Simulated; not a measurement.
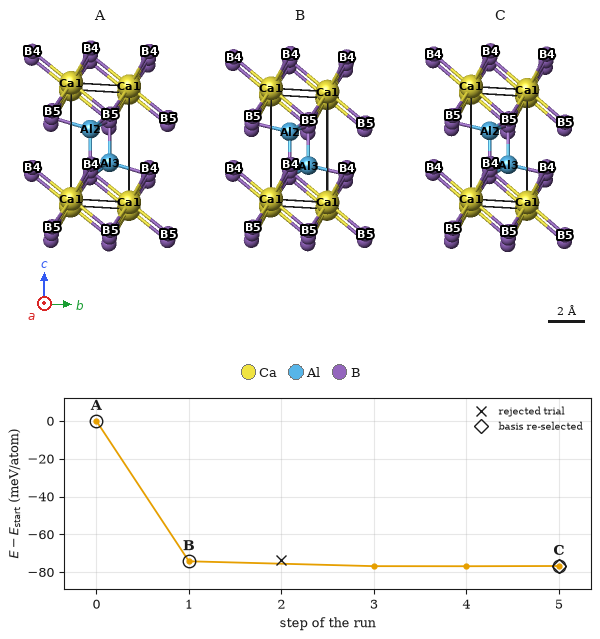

Frames of a relaxation of crystalline CaAl2B2 (a generated structure, set up in P-3m1), marked on the history of the run. A ball-and-stick model of the cell of the calculation, reduced to other axes, seen from a free direction. Lengths and directions refer to the drawn axes.

The start is a swapped structure.

The calculation used DFT, PAW plane waves, r2SCAN. Set-up: plane-wave cutoff 500 eV; k-point mesh 8 × 8 × 4; occupations fermi dirac; smearing width 0.0132 eV; no spin polarisation; cell and atoms relaxed; force threshold 0.03 eV/Å; at most 60 steps.

**Describe the path.**

The largest moves relative to the cell, 0.11 Å, are those of B4 and B5. B5 goes along −c. By element the largest moves are B 0.11 Å, Al 0.04 Å. Ca stays in place. The volume changes by −9.3 %, with a = b 3.853 → 3.725 Å (−3.3 %), c 6.666 → 6.466 Å (−3.0 %). Near-neighbour distances that change, for instance: Al2–B4 2.400 → 2.253 Å, Al2–B5 2.322 → 2.208 Å, Ca1–B4 2.861 → 2.841 Å. Among the angles between lasting bonds that change: B4–Al3–B5 106.7° → 103.1°, B4–Al3–B4 112.1° → 115.0°, B4–Ca1–B5 95.4° → 98.1°. The space group stays P-3m1 (No. 164). Over 3 accepted moves (5 points after the start) the energy falls by 76.7 meV per atom. The largest force component goes from 1.2 to 0.014 eV/Å. Pressure: −8.53 GPa at the start and 0.00 GPa at the end. The line search rejected the trial step at point 2 of the run. The SCF was repeated once at an unchanged geometry on a basis and grid sized afresh for the cell, which shifted the energy by 0.1 meV per atom at most. Cost: 64 s on 2 threads of Intel(R) Xeon(R) Platinum 8375C CPU @ 2.90GHz (Ice Lake), on a shared host, peak memory 0.66 GiB. From step 0 to 1: B atoms move most (0.08 Å), volume −10.3 %, energy −74.2 meV per atom. From step 1 to 5: B atoms move most (0.02 Å), volume +1.1 %, energy −2.5 meV per atom.
